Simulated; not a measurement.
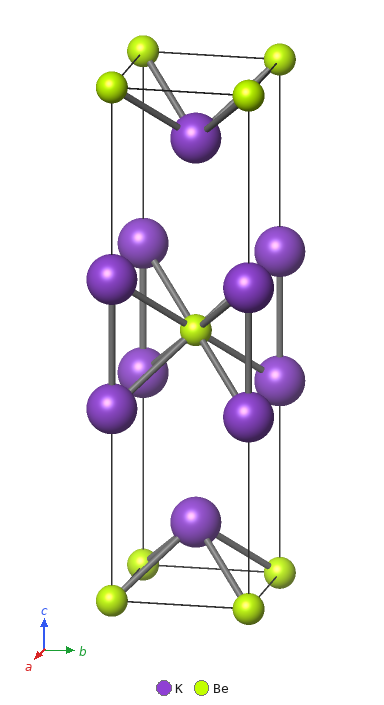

Crystal structure, ball-and-stick style, seen slightly off an axis. The wireframe shows the conventional unit cell.

Work out the formula from the picture.

Answer. K2Be. The cell holds 4 K, 2 Be, counting shared atoms by their share.

Which of the 230 space groups is it?

Answer. I4/mmm (No. 139), with K on 4e and Be on 2a.

How far does the bonding extend?

Answer. The contacts within bonding distance build K2Be layers parallel to (001).

The cell started as a textbook structure type filled with these elements (whether it is the usual form wasn't checked). The structure drawn was relaxed with DFT PBE, scalar-relativistic, plane waves, PAW.

Run time: the PBE cell relaxation behind this took 2.2 min of wall time on one thread of Intel Xeon 6975P-C (Granite Rapids). Shared host; development build.
